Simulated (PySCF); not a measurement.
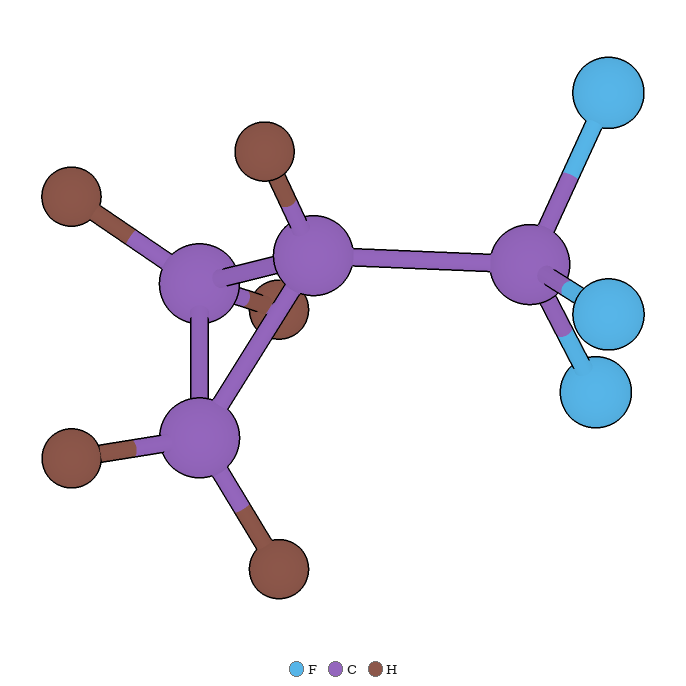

Figure drawn from computed geometries.

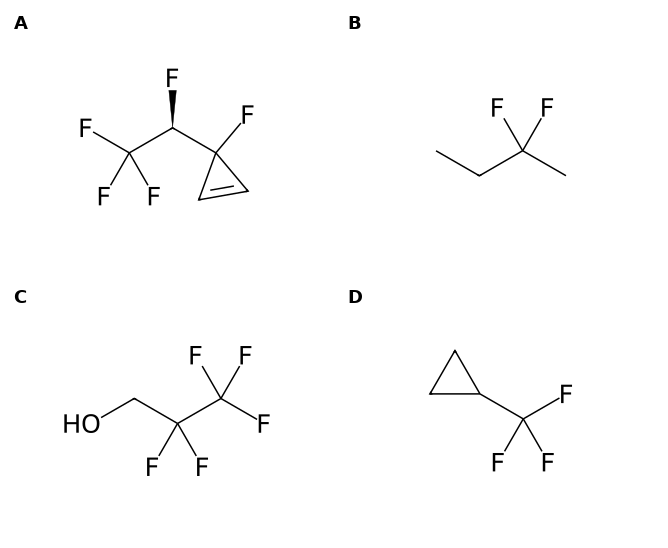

Which structural formula matches the 3D model?

D, `FC(F)(F)C1CC1`.

Timing: 4 timed runs behind this (inputs of 12 to 14 atoms) needed 29 to 62 s of wall time each, on one thread (processor not recorded).
